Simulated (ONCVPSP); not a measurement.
## Ta: pseudopotential generation

Tantalum (Ta, Z = 73), core [Kr] 4d10 4f14, reference valence 5s2 5p6 5d3 6s1.5 (an ion of charge +0.5), valence charge 13. Level asked for: ONCV potential, LDA (Perdew-Zunger), scalar-relativistic, made with ONCVPSP 4.0.1.

**Outcome**

- outcome: ended with an error
- hardware: 1 CPU thread, shared host

**What went wrong**

The generator stopped with the message “ERROR pspot: first pseudo wave function has node, program will stop”. In words: the optimised pseudo-wave of the first projector has a node, so the radial equation cannot be inverted for a potential. It was at work on the s channel when it stopped.

**The input**
```
# ATOM AND REFERENCE CONFIGURATION
# atsym  z   nc   nv     iexc    psfile
  Ta 73.00   10    4        3      upf
#
#   n    l    f
    1    0    2.00
    2    0    2.00
    2    1    6.00
    3    0    2.00
    3    1    6.00
    3    2   10.00
    4    0    2.00
    4    1    6.00
    4    2   10.00
    4    3   14.00
    5    0    2.00
    5    1    6.00
    5    2    3.00
    6    0    1.50
#
# PSEUDOPOTENTIAL AND OPTIMIZATION
# lmax
    2
#
#   l,   rc,      ep,       ncon, nbas, qcut
    0    1.55    0.00    4    7   10.10
    1    1.25    0.00    4    7    7.70
    2    2.05    0.00    3    8    4.60
#
# LOCAL POTENTIAL
# lloc, lpopt,  rc(5),   dvloc0
    4    5    1.20    1.00
#
# VANDERBILT-KLEINMAN-BYLANDER PROJECTORs
# l, nproj, debl
    0    2    1.30
    1    2    3.30
    2    1    1.20
#
# MODEL CORE CHARGE
# icmod, fcfact, rcfact
    3    6.00    1.70
#
# LOG DERIVATIVE ANALYSIS
# epsh1, epsh2, depsh
   -4.00    5.00    0.02
#
# OUTPUT GRID
# rlmax, drl
    6.00    0.01
#
# TEST CONFIGURATIONS
# ncnf
    4
# nvcnf
#   n    l    f
    4
    5    0    2.00
    5    1    6.00
    5    2    3.00
    6    0    2.00
#
    4
    5    0    2.00
    5    1    6.00
    5    2    3.00
    6    0    1.00
#
    4
    5    0    2.00
    5    1    6.00
    5    2    3.00
    6    0    0.00
#
    4
    5    0    2.00
    5    1    6.00
    5    2    3.50
    6    0    1.50
#
```

Command:
```bash
oncvpsp.x < Ta.dat > Ta.out
```

**Log (extracts)**
```
ONCVPSP  (Optimized Norm-Conservinng Vanderbilt PSeudopotential)
scalar-relativistic version 4.0.1

#   n    l    f        energy (Ha)
    1    0    2.00    -2.4739000E+03
    2    0    2.00    -4.2519078E+02
    2    1    6.00    -3.7276139E+02
    3    0    2.00    -9.7483376E+01
    3    1    6.00    -8.1892223E+01
    3    2   10.00    -6.3670371E+01
    4    0    2.00    -1.9952490E+01
    4    1    6.00    -1.4835773E+01
    4    2   10.00    -8.2866997E+00
    4    3   14.00    -1.0443561E+00
    5    0    2.00    -2.8178423E+00
    5    1    6.00    -1.5821642E+00
    5    2    3.00    -2.6240637E-01
    6    0    1.50    -3.1874362E-01

Reference configufation results
  iterations    30
  all-electron total energy (Ha)   -1.55952190D+04

Begin loop to  construct optimized pseudo wave functions
and semi-local pseudopoentials for all angular momenta

Calculating optimized projector #   1

 for l=   0

    Fraction of norm inside rc  0.890462
    Optimizing pswf for qcut=  10.11 a_B^-1,  ecut=  51.07 Ha
    Residual kinetic energy error=  1.04D-07 Ha
 ERROR pspot:  first pseudo wave function has node,          program will stop
 ERROR pspot: try changing psp parameters for this l
```

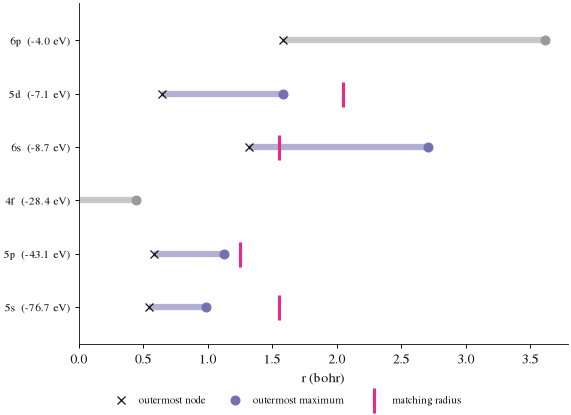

Outer shells of the all-electron reference atom: each bar runs from the outermost node (or the nucleus) to the outermost maximum of u(r); the tick is the radius chosen for the pseudo-wave. Shells without a tick have no pseudo-wave of their own. Levels, nodes and maxima are from ld1.x, scalar-relativistic.

- Radii against the shells: 5s: 1.55 bohr, outside the maximum; 5p: 1.25 bohr, outside the maximum; 6s: 1.55 bohr, between node and maximum; 5d: 2.05 bohr, outside the maximum.

Cost: the ONCVPSP run behind this lasted 0.27 s of wall time on one thread (processor not recorded).
